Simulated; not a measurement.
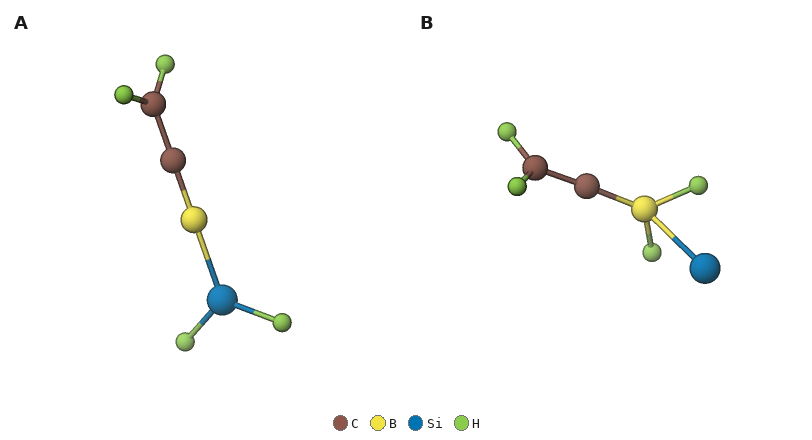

2 stationary structures of one formula. The species has charge +1 and is a spin singlet. Geometries: PBE-D4/def2-SVP. Electronic energies: PBE-D4/def2-SVP, without zero-point energy. No frequency run is at hand to confirm each as a minimum. Each is one conformer, not always the lowest.

**Which is lowest in energy, and by how much?**

B is lowest (Cs); A lies 4.6 kcal/mol above it.

Time and hardware: of two timed runs behind this (inputs of 8 atoms), the shorter needed 27 s of wall time and the longer 34 s, on 2 threads of Intel Xeon Platinum 8488C. The hosts were shared, and the program was a development build.
